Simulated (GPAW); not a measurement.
# Eigenchannels: Os chain with two Cl atoms in line

The transmission of an Os chain with two Cl atoms in line is taken apart here into eigenchannels, independent ways through the junction (PBE in GPAW, DZP basis). They are numbered by size at each energy, so that one number can stand for different waves at different energies. The atoms stand where they were built, without relaxation. Spin–orbit coupling is left out. Both spins are treated alike.

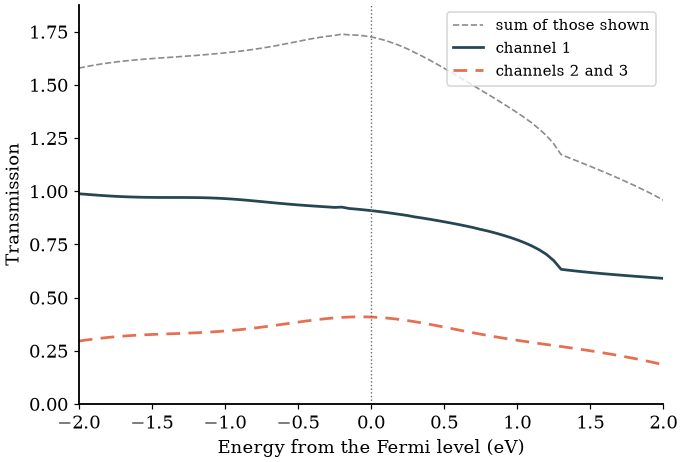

At the Fermi level channel 1, channel 2 and channel 3 pass 0.91, 0.41 and 0.41 of an electron wave for each spin. The leads are straight, evenly spaced chains, which a free chain of such atoms needn't be.

Values given without a source come from calculations.

Measured cost: 2.5 min on 1 thread of Arm Neoverse V2, shared host (GPAW, transmission, PBE, LCAO, Os7Cl, 16 atoms, k-mesh 1×1×2, basis dzp, transverse mesh 1×1).
